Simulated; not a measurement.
# Nudged elastic band of AlTaNH₅ClOF₃

The run: nudged elastic band of AlTaNH₅ClOF₃. Method and program: RHF/def2-SVP.

One setting was made poor on purpose. It belongs to a series of runs on one base structure; here: band between the two ends.

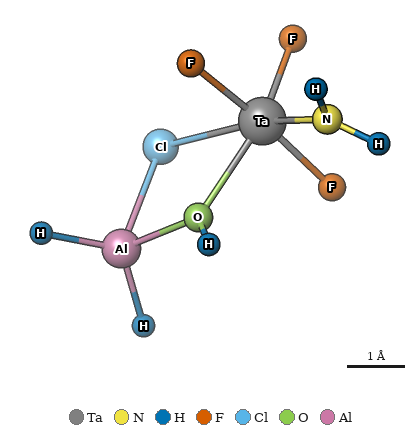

*The starting structure (ball-and-stick view, seen at a tilt). Sticks mark near contacts.*

## Input
```yaml
crystal:
  periodic: [false, false, false]
  atoms:
    - { symbol: Ta, position_ang: [0.500418, -0.241195, -0.067127] }
    - { symbol: "N", position_ang: [2.180812, 0.728619, -0.124839] }
    - { symbol: H, position_ang: [2.724926, 0.955702, 0.689842] }
    - { symbol: H, position_ang: [2.560143, 1.145749, -0.957554] }
    - { symbol: F, position_ang: [0.770024, -0.506756, 1.778126] }
    - { symbol: F, position_ang: [0.399055, -0.0886, -1.942019] }
    - { symbol: F, position_ang: [-0.810211, 1.058029, 0.208135] }
    - { symbol: Cl, position_ang: [-1.530539, -1.993056, -0.052964] }
    - { symbol: O, position_ang: [1.26894, -2.174913, -0.362213] }
    - { symbol: Al, position_ang: [0.071642, -3.621601, -0.379826] }
    - { symbol: H, position_ang: [-0.02561, -4.227923, -1.827589] }
    - { symbol: H, position_ang: [0.254443, -4.49643, 0.914013] }
    - { symbol: H, position_ang: [2.200255, -2.303823, -0.491086] }
basis:
  gaussian: { orbitals: def2-SVP }
hamiltonian:
  xc: hf
neb:
  order_check: false
  images: 5
  f_tol: 0.05
  max_iterations: 60
  initial_path: linear
  final_atoms:
    - { symbol: Ta, position_ang: [-0.07410567, -0.4409942, 0.03588744] }
    - { symbol: "N", position_ang: [2.1835109, -0.04838625, -0.45348254] }
    - { symbol: H, position_ang: [2.76768012, -0.24129626, 0.34595363] }
    - { symbol: H, position_ang: [2.28747309, 0.92977919, -0.67963243] }
    - { symbol: F, position_ang: [0.63554891, -0.43602707, 1.79599814] }
    - { symbol: F, position_ang: [-0.17938141, -0.26546768, -1.85002293] }
    - { symbol: F, position_ang: [0.02040112, 1.46560998, 0.10517142] }
    - { symbol: Cl, position_ang: [-2.34527161, -0.6336912, 0.53387982] }
    - { symbol: O, position_ang: [0.36115925, -2.26631583, -0.14603194] }
    - { symbol: Al, position_ang: [0.68619385, -3.94032962, -0.30759078] }
    - { symbol: H, position_ang: [2.1586504, -4.32559821, -0.71133423] }
    - { symbol: H, position_ang: [-0.46254616, -4.97525819, -0.0507569] }
    - { symbol: H, position_ang: [2.52498522, -0.58822267, -1.23313971] }
```

Command:
```bash
dft run input.yaml --threads 4 --pin off --max-ram 5120MiB --backend cpu --events-out ev --progress --plain --runs-dir out
```

## Log
```
Engine: dft, x86_64-unknown-linux-gnu
Functional definition: HF
  exchange = exact_x
  correlation = 0
1675 factors; integrals over basis functions are off by at most 3.8e-4 eV
mean field evaluation 1: about -32323.2413 eV, gradient 6.7e1 eV
mean field evaluation 2: about -32323.4402 eV, gradient 6.7e1 eV
mean field evaluation 4: about -32331.8184 eV, gradient 4.3e0 eV
mean field evaluation 8: about -32331.9077 eV, gradient 6.1e-1 eV
mean field -32331.90857603 eV, -1188.1757248142 hartree, gradient 2.3e-5 eV, S^2 0.000000; 0 other end points of the search recorded, 0 dependent functions left out
the calculation of the forces begins
reference -32331.90857603 eV, -1188.1757248142 hartree; 45, 45 occupied and 118, 118 virtual orbitals, 1675 factors
1674 factors; integrals over basis functions are off by at most 9.9e-4 eV
mean field evaluation 16: about -32322.8772 eV, gradient 6.9e1 eV
mean field -32332.27080569 eV, -1188.1890365090 hartree, gradient 1.1e-5 eV, S^2 0.000000; 0 other end points of the search recorded, 0 dependent functions left out
[... from here on the field's lines of each further geometry are left out, up to the last ...]
NEB iter   1: max|band force component| = 8.977e0 eV/Å  barrier→ = 7.8826 eV  barrier← = 8.2448 eV  Δτ_max = 0.2000 Å  (277 SCF iters)
NEB iter   2: max|band force component| = 5.027e0 eV/Å  barrier→ = 3.6529 eV  barrier← = 4.0151 eV  Δτ_max = 0.2000 Å  (212 SCF iters)
NEB iter   3: max|band force component| = 8.436e0 eV/Å  barrier→ = 1.9440 eV  barrier← = 2.3062 eV  Δτ_max = 0.1008 Å  (208 SCF iters)
NEB iter   4: max|band force component| = 3.678e0 eV/Å  barrier→ = 1.3404 eV  barrier← = 1.7027 eV  Δτ_max = 0.2000 Å  (194 SCF iters)
NEB iter   5: max|band force component| = 4.608e0 eV/Å  barrier→ = 1.0043 eV  barrier← = 1.3665 eV  Δτ_max = 0.1011 Å  (193 SCF iters)
NEB iter   6: max|band force component| = 1.176e0 eV/Å  barrier→ = 0.9341 eV  barrier← = 1.2963 eV  Δτ_max = 0.1240 Å  (196 SCF iters)
NEB iter   7: max|band force component| = 7.226e-1 eV/Å  barrier→ = 0.9146 eV  barrier← = 1.2769 eV  Δτ_max = 0.1689 Å  (197 SCF iters)
NEB iter   8: max|band force component| = 4.565e-1 eV/Å  barrier→ = 0.9069 eV  barrier← = 1.2691 eV  CI = image 2  Δτ_max = 0.1989 Å  (198 SCF iters)
NEB iter   9: max|band force component| = 1.017e0 eV/Å  barrier→ = 1.1700 eV  barrier← = 1.5323 eV  CI = image 2  Δτ_max = 0.1008 Å  (200 SCF iters)
NEB iter  10: max|band force component| = 1.088e0 eV/Å  barrier→ = 1.2271 eV  barrier← = 1.5893 eV  CI = image 2  Δτ_max = 0.1998 Å  (198 SCF iters)
NEB iter  11: max|band force component| = 9.221e-1 eV/Å  barrier→ = 1.5335 eV  barrier← = 1.8957 eV  CI = image 2  Δτ_max = 0.1621 Å  (200 SCF iters)
NEB iter  12: max|band force component| = 1.288e0 eV/Å  barrier→ = 1.6201 eV  barrier← = 1.9823 eV  CI = image 2  Δτ_max = 0.0741 Å  (199 SCF iters)
NEB iter  13: max|band force component| = 5.589e-1 eV/Å  barrier→ = 1.5635 eV  barrier← = 1.9257 eV  CI = image 2  Δτ_max = 0.0528 Å  (197 SCF iters)
NEB iter  14: max|band force component| = 2.151e-1 eV/Å  barrier→ = 1.5422 eV  barrier← = 1.9044 eV  CI = image 2  Δτ_max = 0.0502 Å  (201 SCF iters)
NEB iter  15: max|band force component| = 2.657e-1 eV/Å  barrier→ = 1.5417 eV  barrier← = 1.9039 eV  CI = image 2  Δτ_max = 0.0227 Å  (202 SCF iters)
NEB iter  16: max|band force component| = 1.099e-1 eV/Å  barrier→ = 1.5403 eV  barrier← = 1.9025 eV  CI = image 2  Δτ_max = 0.0173 Å  (204 SCF iters)
the calculation of the forces begins
reference -32332.26074907 eV, -1188.1886669348 hartree; 45, 45 occupied and 118, 118 virtual orbitals, 1675 factors
1675 factors; integrals over basis functions are off by at most 1.2e-3 eV
mean field evaluation 928: about -32330.3690 eV, gradient 3.0e-3 eV
mean field -32330.36903054 eV, -1188.1191475610 hartree, gradient 1.6e-5 eV, S^2 0.000000; 1 other end points of the search recorded, 0 dependent functions left out
the calculation of the forces begins
reference -32330.36903054 eV, -1188.1191475610 hartree; 45, 45 occupied and 118, 118 virtual orbitals, 1675 factors
NEB iter  17: max|band force component| = 4.605e-2 eV/Å  barrier→ = 1.5395 eV  barrier← = 1.9018 eV  CI = image 2  Δτ_max = 0.0000 Å  (530 SCF iters)
```

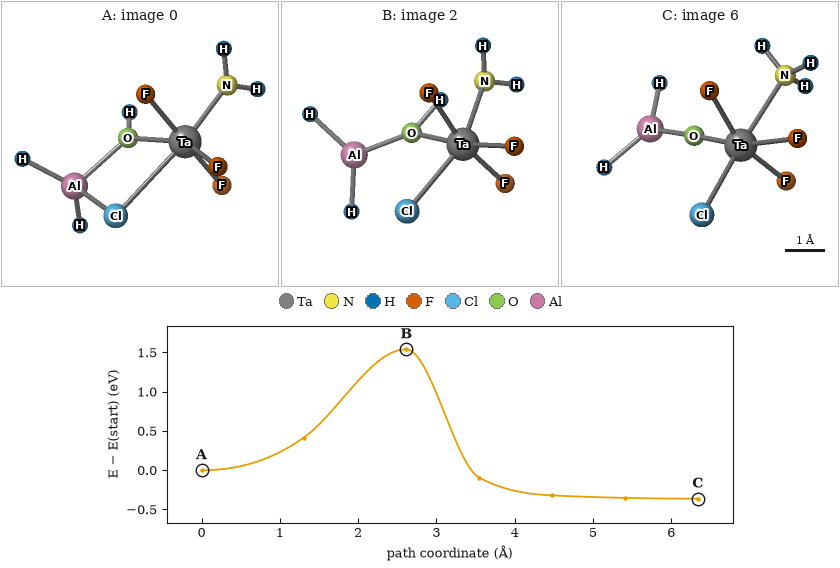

*Images of the last band (counted from 0; ball-and-stick, seen at a tilt) above the energy along the path; the line is a cubic interpolation that uses the forces.*

The highest image is number 2, 1.540 eV above the start and 1.902 eV above the end (the climbing image); the end lies 0.362 eV below the start. The path is 6.34 Å long. The band converged in 17 iterations.

```
Total energy: -32330.36903054 eV, -1188.1191475610 hartree
Atom 0 at     0.051373    -0.236024     0.038490 Å, force    -0.015656     0.005081     0.010881 eV/Å
Atom 1 at     2.147048     0.030549    -0.319660 Å, force     0.034012     0.021636    -0.010857 eV/Å
Atom 2 at     2.728171     0.346865     0.439800 Å, force    -0.017755    -0.027502     0.020704 eV/Å
Atom 3 at     2.424603     0.496547    -1.168383 Å, force    -0.018849    -0.015059    -0.010396 eV/Å
Atom 4 at     0.546190    -0.307057     1.854406 Å, force     0.009262     0.006510     0.002269 eV/Å
Atom 5 at    -0.078466     0.021948    -1.825252 Å, force     0.003382    -0.001671    -0.005038 eV/Å
Atom 6 at    -0.578766     1.499473     0.305064 Å, force    -0.006005     0.009442    -0.000162 eV/Å
Atom 7 at    -1.908022    -1.549803     0.207876 Å, force    -0.002071     0.000717    -0.003086 eV/Å
Atom 8 at     1.049810    -2.048243    -0.285679 Å, force     0.000999    -0.048437    -0.008904 eV/Å
Atom 9 at     0.787267    -3.761339    -0.444194 Å, force     0.013645     0.005859     0.007535 eV/Å
Atom 10 at     1.240591    -4.405464    -1.800604 Å, force    -0.008541    -0.001937    -0.004429 eV/Å
Atom 11 at     0.228142    -4.546858     0.787590 Å, force    -0.003398     0.002797    -0.001948 eV/Å
Atom 12 at     1.926358    -1.306790    -0.404556 Å, force     0.010976     0.042564     0.003432 eV/Å
Dipole moment:     0.862680    -0.342468    -0.173864 e Å
this run last wrote the band of iteration 17 to [file]
```

## The last band as extended XYZ (Å, eV, eV/Å)
```
13
Properties=species:S:1:pos:R:3:forces:R:3 image=0 energy=-32331.90858
Ta    0.5004   -0.2412   -0.0671   -0.0006   0.0020   0.0030
N     2.1808    0.7286   -0.1248   -0.0018   0.0010  -0.0022
H     2.7249    0.9557    0.6898    0.0003   0.0003   0.0017
H     2.5601    1.1457   -0.9576   -0.0004  -0.0001  -0.0022
F     0.7700   -0.5068    1.7781   -0.0007   0.0020   0.0004
F     0.3991   -0.0886   -1.9420   -0.0001   0.0008  -0.0010
F    -0.8102    1.0580    0.2081    0.0016   0.0031   0.0006
Cl   -1.5305   -1.9931   -0.0530    0.0011   0.0006   0.0004
O     1.2689   -2.1749   -0.3622   -0.0002  -0.0110  -0.0010
Al    0.0716   -3.6216   -0.3798    0.0023  -0.0029  -0.0009
H    -0.0256   -4.2279   -1.8276    0.0003   0.0010   0.0023
H     0.2544   -4.4964    0.9140   -0.0005   0.0001  -0.0042
H     2.2003   -2.3038   -0.4911   -0.0013   0.0031   0.0030
13
Properties=species:S:1:pos:R:3:forces:R:3 image=1 energy=-32331.49154
Ta    0.2767   -0.1589    0.0166    0.1459   0.0372  -0.0247
N     2.1055    0.4767   -0.2363   -0.0358   0.2851   0.0418
H     2.7908    0.5348    0.4956    0.0251   0.1341   0.0323
H     2.4829    0.7106   -1.1375    0.0309   0.1372   0.0114
F     0.5752   -0.3737    1.8632    0.0070  -0.0250  -0.0004
F     0.0260   -0.0039   -1.8462    0.0626  -0.0352  -0.0272
F    -0.7579    1.3635    0.3368   -0.1333  -0.0848  -0.0061
Cl   -1.5516   -1.9727   -0.0178    0.2193  -0.2758  -0.1468
O     1.2196   -2.0497   -0.2536    0.1196   0.0003   0.0253
Al    0.3517   -3.6348   -0.4073   -0.2632   0.0722   0.0467
H     0.7071   -4.2323   -1.8264   -0.3118   0.0985   0.0112
H     0.2105   -4.5344    0.8634    0.0066   0.0141   0.0700
H     2.1278   -1.8914   -0.4656    0.1270  -0.3580  -0.0334
13
Properties=species:S:1:pos:R:3:forces:R:3 image=2 energy=-32330.36903
Ta    0.0514   -0.2360    0.0385   -0.0157   0.0051   0.0109
N     2.1470    0.0305   -0.3197    0.0340   0.0216  -0.0109
H     2.7282    0.3469    0.4398   -0.0178  -0.0275   0.0207
H     2.4246    0.4965   -1.1684   -0.0188  -0.0151  -0.0104
F     0.5462   -0.3071    1.8544    0.0093   0.0065   0.0023
F    -0.0785    0.0219   -1.8253    0.0034  -0.0017  -0.0050
F    -0.5788    1.4995    0.3051   -0.0060   0.0094  -0.0002
Cl   -1.9080   -1.5498    0.2079   -0.0021   0.0007  -0.0031
O     1.0498   -2.0482   -0.2857    0.0010  -0.0484  -0.0089
Al    0.7873   -3.7613   -0.4442    0.0136   0.0059   0.0075
H     1.2406   -4.4055   -1.8006   -0.0085  -0.0019  -0.0044
H     0.2281   -4.5469    0.7876   -0.0034   0.0028  -0.0019
H     1.9264   -1.3068   -0.4046    0.0110   0.0426   0.0034
13
Properties=species:S:1:pos:R:3:forces:R:3 image=3 energy=-32332.00324
Ta   -0.0470   -0.4396    0.0149   -0.0534  -0.1464  -0.0091
N     2.1778    0.0695   -0.3487    0.0123   0.0275  -0.0155
H     2.6802    0.4725    0.4256   -0.0187   0.0557   0.0147
H     2.3752    0.5890   -1.1889   -0.0182   0.0649   0.0095
F     0.5571   -0.3787    1.8088    0.0101  -0.0657  -0.0182
F    -0.0840   -0.1004   -1.8487    0.0063  -0.0605  -0.0028
F    -0.4405    1.4094    0.2284    0.1080  -0.0563  -0.0248
Cl   -2.1799   -1.3577    0.2884   -0.1798   0.1406   0.0478
O     0.7521   -2.1474   -0.2539   -0.2133  -0.0692   0.0227
Al    0.7486   -3.8547   -0.3893   -0.0367  -0.0487   0.0062
H     1.2973   -4.4717   -1.7257    0.0167  -0.0265   0.0116
H     0.2522   -4.6701    0.8514    0.0001  -0.0921   0.0023
H     2.4752   -0.8863   -0.4775    0.3667   0.2768  -0.0445
13
Properties=species:S:1:pos:R:3:forces:R:3 image=4 energy=-32332.22923
Ta   -0.0620   -0.5189    0.0210    0.0040  -0.0017  -0.0102
N     2.1422    0.1260   -0.4150   -0.0065  -0.0116  -0.0088
H     2.5475    0.5547    0.4032   -0.0032   0.0165  -0.0099
H     2.1622    0.7984   -1.1664   -0.0077   0.0246   0.0141
F     0.6095   -0.4699    1.7943    0.0033  -0.0057  -0.0041
F    -0.1559   -0.2956   -1.8605   -0.0034  -0.0103   0.0111
F    -0.2018    1.3807    0.1445    0.0213  -0.0033  -0.0037
Cl   -2.3038   -1.0199    0.4472   -0.0037   0.0216   0.0066
O     0.5731   -2.2827   -0.1927   -0.0286  -0.0113   0.0122
Al    0.7719   -3.9805   -0.3324    0.0062  -0.0085  -0.0031
H     1.6537   -4.5032   -1.5235    0.0228   0.0000   0.0089
H     0.1052   -4.9021    0.7464   -0.0134  -0.0158  -0.0096
H     2.7225   -0.6532   -0.6811    0.0088   0.0054  -0.0035
13
Properties=species:S:1:pos:R:3:forces:R:3 image=5 energy=-32332.26075
Ta   -0.1049   -0.5260    0.0580   -0.0047  -0.0092  -0.0063
N     2.0785    0.0999   -0.5118   -0.0049   0.0004  -0.0175
H     2.5830    0.3759    0.3170    0.0059  -0.0044  -0.0021
H     2.0404    0.8968   -1.1291   -0.0050   0.0063   0.0088
F     0.6634   -0.4380    1.7909    0.0002   0.0007   0.0074
F    -0.2868   -0.3723   -1.8237   -0.0082  -0.0047   0.0014
F    -0.2032    1.3799    0.1222    0.0089   0.0037  -0.0023
Cl   -2.3307   -0.9413    0.6237    0.0010   0.0036   0.0036
O     0.4933   -2.3050   -0.1270    0.0037   0.0176   0.0120
Al    0.8844   -3.9666   -0.2743   -0.0063  -0.0141  -0.0231
H     2.1793   -4.3088   -1.1006    0.0131   0.0044   0.0194
H    -0.0351   -5.0342    0.4125   -0.0035  -0.0005  -0.0054
H     2.6026   -0.6266   -0.9730   -0.0002  -0.0039   0.0042
13
Properties=species:S:1:pos:R:3:forces:R:3 image=6 energy=-32332.27081
Ta   -0.1346   -0.5264    0.0629   -0.0004  -0.0031  -0.0029
N     2.0355    0.0738   -0.5860    0.0150   0.0023   0.0037
H     2.6838   -0.0220    0.1808   -0.0100   0.0010  -0.0138
H     2.0219    1.0464   -0.8558    0.0006  -0.0149   0.0034
F     0.6754   -0.3695    1.7720    0.0013   0.0007   0.0017
F    -0.3713   -0.4474   -1.8176   -0.0002   0.0000   0.0006
F    -0.2375    1.3810    0.0528   -0.0006   0.0020   0.0000
Cl   -2.3386   -0.9289    0.7137    0.0007   0.0005  -0.0009
O     0.4788   -2.3036   -0.0766   -0.0043   0.0097  -0.0029
Al    0.9681   -3.9409   -0.1945    0.0096  -0.0115   0.0053
H     2.4460   -4.1905   -0.6775   -0.0070   0.0011  -0.0001
H    -0.0476   -5.0758    0.1755    0.0013   0.0015  -0.0022
H     2.3843   -0.4625   -1.3649   -0.0061   0.0107   0.0082
```

## Key numbers

| quantity | value |
| --- | --- |
| outcome | converged |
| highest image above the start | 1.540 eV |
| highest image above the end | 1.902 eV |
| hardware | 4 threads of Intel Xeon (Granite Rapids), 32 GiB of memory available, shared host |
| wall time | 2.5 min (CPU time 9.2 min) |
| peak memory | 0.54 GiB |

A deliberately poor setting: straight start. Whether the highest image is a saddle point, and of what order, was not checked.
